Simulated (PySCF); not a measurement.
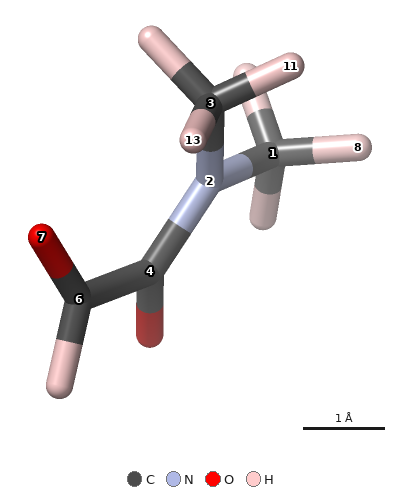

**Figure 1.** The structure as given in the input (stick view, seen at a tilt; atoms are numbered from 1 in the order of the input). Bond lengths as drawn: C–C 1.52 Å, C–H 1.09 to 1.11 Å, C–N 1.35 to 1.45 Å and C–O 1.20 to 1.22 Å.

C₄H₇NO₂: NMR shielding calculation

C₄H₇NO₂, SMILES CN(C)C(=O)C=O, computed with GIAO PBE0/IGLO-II NMR shielding, non-relativistic, gas phase (PySCF 2.14.0).

The geometry comes from this level: GFN2-xTB. It belongs to a series of runs on one base structure; here: PBE0/IGLO-II; conv 1e-08; guess vsap. Figures and captions count atoms from 1; the log counts them from 0 in places.

Log:
```
final grid: 115848 points
cycle   1  E = -357.5080215567  dE =  2.579e+00  |g| = 3.716e+00  |ddm| = 6.732e+00
cycle   2  E = -328.2422072190  dE =  2.927e+01  |g| = 1.108e+01  |ddm| = 1.082e+01
cycle   3  E = -360.0651753677  dE = -3.182e+01  |g| = 2.670e+00  |ddm| = 8.402e+00
cycle   4  E = -360.5914766438  dE = -5.263e-01  |g| = 2.000e+00  |ddm| = 2.875e+00
cycle   5  E = -361.4122125457  dE = -8.207e-01  |g| = 6.609e-01  |ddm| = 2.319e+00
cycle   6  E = -361.4865364460  dE = -7.432e-02  |g| = 3.424e-01  |ddm| = 6.476e-01
cycle   7  E = -361.5068164073  dE = -2.028e-02  |g| = 9.182e-02  |ddm| = 2.586e-01
cycle   8  E = -361.5082829432  dE = -1.467e-03  |g| = 3.192e-02  |ddm| = 8.190e-02
cycle   9  E = -361.5084768492  dE = -1.939e-04  |g| = 5.736e-03  |ddm| = 2.486e-02
cycle  10  E = -361.5084829744  dE = -6.125e-06  |g| = 2.082e-03  |ddm| = 4.589e-03
cycle  11  E = -361.5084839028  dE = -9.284e-07  |g| = 4.814e-04  |ddm| = 1.564e-03
cycle  12  E = -361.5084839669  dE = -6.415e-08  |g| = 2.303e-04  |ddm| = 6.559e-04
cycle  13  E = -361.5084839805  dE = -1.364e-08  |g| = 1.165e-04  |ddm| = 3.070e-04
cycle  14  E = -361.5084839840  dE = -3.452e-09  |g| = 2.674e-05  |ddm| = 1.149e-04
converged SCF energy = -361.5084839840

GIAO shielding tensors (ppm)
atom      isotropic    diamagn.    paramagn.     s11        s22        s33       span
  0 C      153.250     244.003     -90.753    129.440    143.332    186.978     57.539
  1 N      147.633     323.384    -175.751     47.930    184.180    210.787    162.857
  2 C      151.620     243.513     -91.893    131.274    138.722    184.865     53.590
  3 C       26.143     250.592    -224.449    -65.093     50.963     92.560    157.654
  4 O      -75.720     400.108    -475.828   -356.091   -216.593    345.524    701.614
  5 C       -8.544     245.993    -254.536    -91.769    -13.135     79.273    171.042
  6 O     -375.382     401.699    -777.081  -1058.559   -425.508    357.920   1416.479
  7 H       29.801      30.287      -0.485     25.464     27.948     35.992     10.528
  8 H       29.655      30.316      -0.660     25.352     27.811     35.803     10.451
  9 H       27.338      30.501      -3.163     22.067     27.871     32.075     10.008
 10 H       29.595      30.824      -1.230     25.216     28.553     35.016      9.799
 11 H       28.935      30.595      -1.660     25.276     26.396     35.132      9.856
 12 H       27.940      31.166      -3.226     23.272     28.053     32.495      9.223
 13 H       22.575      27.195      -4.621     21.136     22.647     23.941      2.805
```

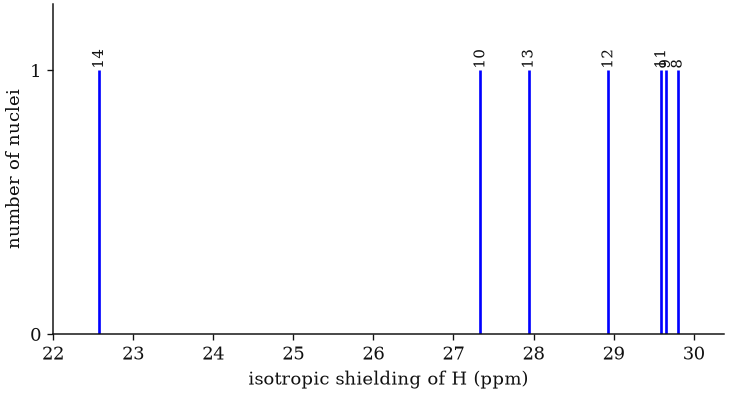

**Figure 2.** Isotropic shieldings of the hydrogen nuclei in this fixed geometry, labelled by atom number; shielding grows to the right, so chemical shift grows to the left. The least shielded is H14 (22.6 ppm), the most shielded H8 (29.8 ppm).

This output came from the following input.

The input:
```
{"job": {"kind": "nmr", "xc": "PBE0", "basis": "IGLO-II", "pop": false, "scf": {"conv": 1e-08, "guess": "vsap"}}, "charge": 0, "multiplicity": 1}
C     -1.245458    -1.243345    -0.084569
N     -0.267336    -0.181298    -0.160764
C     -0.763813     1.142397     0.126412
C      1.016470    -0.501442    -0.408153
O      1.395775    -1.645031    -0.615822
C      2.062729     0.597081    -0.431092
O      2.019759     1.659687     0.125043
H     -2.027588    -1.088159    -0.829943
H     -1.698452    -1.268647     0.908142
H     -0.741640    -2.188070    -0.278299
H     -1.784614     1.222403    -0.248868
H     -0.770344     1.328133     1.204194
H     -0.153107     1.906241    -0.346965
H      2.956943     0.259576    -0.986459
```

The first line tells a small driver script what to run in PySCF; the rest is the geometry in Å.

Command:
```bash
OMP_NUM_THREADS=1 python <driver script> task.json out
```

Results in brief:

- outcome: converged
- total energy: −361.508484 hartree
- HOMO: −7.31 eV
- LUMO: −2.06 eV
- dipole moment: 2.98 D
- isotropic shielding, C: −8.5 to 153.2 ppm
- isotropic shielding, N: 147.6 ppm
- isotropic shielding, O: −375.4 to −75.7 ppm
- isotropic shielding, H: 22.6 to 29.8 ppm
- hardware: 1 CPU thread, shared host
- wall time: 19 s
- peak memory: 0.81 GiB

Settings chosen away from the usual ones: PBE0/IGLO-II; conv 1e-08; guess vsap.

Hardware used: one thread of AMD EPYC 7B13. The machine was shared with other jobs.
